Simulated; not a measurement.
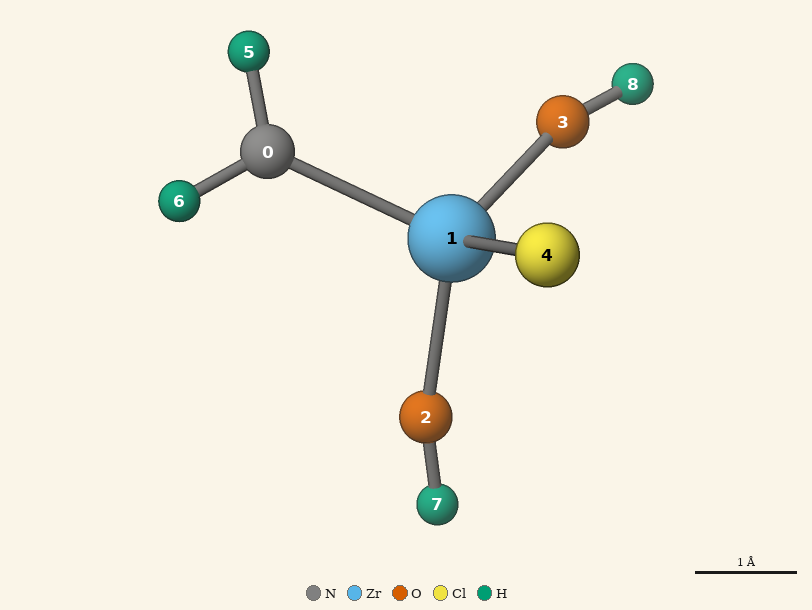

The picture shows the input geometry. Atoms are numbered from 0, in the order of the input.

The calculation was set up as follows.

```yaml
crystal:
  periodic: [false, false, false]
  atoms:
    - {symbol: N, position_ang: [1.242857, 1.098473, 0.278731]}
    - {symbol: Zr, position_ang: [-0.312396, -0.072765, -0.270088]}
    - {symbol: O, position_ang: [0.402478, -1.800722, -0.676602]}
    - {symbol: O, position_ang: [-1.595238, -0.002702, 1.148259]}
    - {symbol: Cl, position_ang: [-1.326781, 0.803753, -2.244678]}
    - {symbol: H, position_ang: [1.188871, 1.888920, 0.906180]}
    - {symbol: H, position_ang: [2.201145, 0.978485, -0.019092]}
    - {symbol: H, position_ang: [0.523046, -2.727178, -0.862127]}
    - {symbol: H, position_ang: [-2.323984, -0.166264, 1.739417]}
basis:
  gaussian: {orbitals: def2-SVP}
hamiltonian: {xc: {name: BLYP}, dispersion: d4}
md: {timestep: 1 fs, n_steps: 30, ensemble: nvt_nose_hoover, temperature: 1500, initial_velocities: maxwell_boltzmann, seed: 198}
```

Command:

```sh
dft run in.yaml --threads 4 --pin off --events-out ev --progress --plain --max-ram 10444MiB
```

What the program printed (its end):

```
mean field -19448.11960039 eV, -714.7052129055 hartree, gradient 1.6e-5 eV, S^2 0.000000; 1 other end points of the search recorded, 0 dependent functions left out
the calculation of the forces begins
reference -19448.12006215 eV, -714.7052298746 hartree; 28, 28 occupied and 83, 83 virtual orbitals, 1163 factors
md step    30: t =    30.00 fs  T =   598.9 K  F+E_penalty+E_count = -19448.49998551 eV  E_kin = 0.541860 eV  conserved = -19447.97721674 eV  (33 SCF iters, 11 dispersion substeps)
Total energy: -19448.50044726 eV, -714.7192087699 hartree
Atom 0 at     1.232241     1.151908     0.300502 Å, force    -0.703887    -0.596133    -0.696656 eV/Å
Atom 1 at    -0.370952    -0.096964    -0.203655 Å, force     0.712110    -0.511523    -1.225818 eV/Å
Atom 2 at     0.499207    -1.892939    -0.876536 Å, force    -0.878809     1.661865     1.561249 eV/Å
Atom 3 at    -1.467641    -0.004277     1.467866 Å, force     0.095634    -0.618500    -0.628770 eV/Å
Atom 4 at    -1.285332     0.883547    -2.491050 Å, force     0.511009    -0.686559     1.869507 eV/Å
Atom 5 at     1.077457     2.175314     0.377597 Å, force     0.215076    -0.348426     0.178243 eV/Å
Atom 6 at     2.172470     0.961610    -0.094760 Å, force    -0.287540     0.239957     0.131361 eV/Å
Atom 7 at     0.756423    -2.647485    -0.287950 Å, force    -0.157192     0.415289    -0.439694 eV/Å
Atom 8 at    -1.988710    -0.385596     2.220079 Å, force     0.493599     0.444030    -0.749422 eV/Å
Dipole moment:     0.173442    -0.304887     0.899354 e Å
```

The calculation finished and met its thresholds.

Cost: the run behind this (9 atoms in its input) took 23 s of wall time on 4 threads of Intel Xeon 6975P-C. The host was shared, so the time is rough. The program was a development build.
